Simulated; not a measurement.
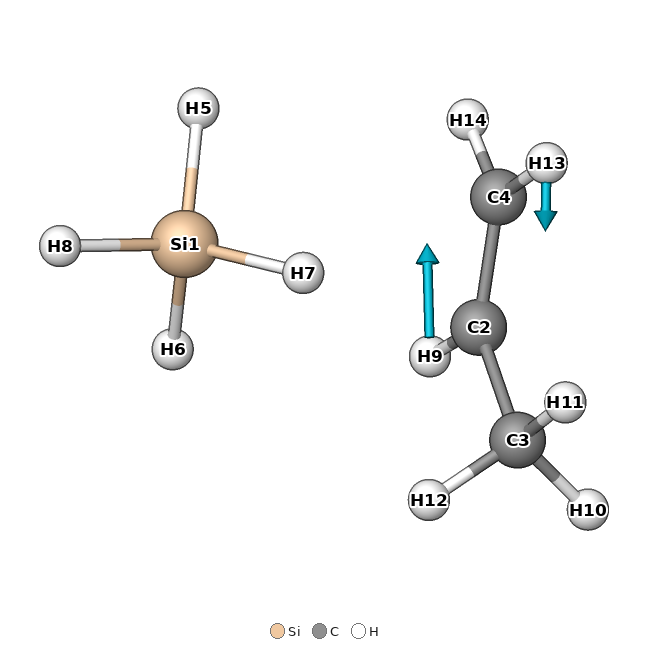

The arrows show one normal mode. Harmonic vibrations computed with RKS PBE0-D4/def2-TZVP at a stationary point of the same level.

What kind of motion is it?

Mostly C–C–H bending.

Estimate its harmonic wavenumber.

1326 cm⁻¹; it is mode 21 of 36 counted from the lowest.

A run of the PBE0-D4/def2-TZVP vibrational analysis behind this (14 atoms in its input) took 2.9 min of wall time on 4 threads of Arm Neoverse V2. The host was shared, so the time is rough. The program was a development build.
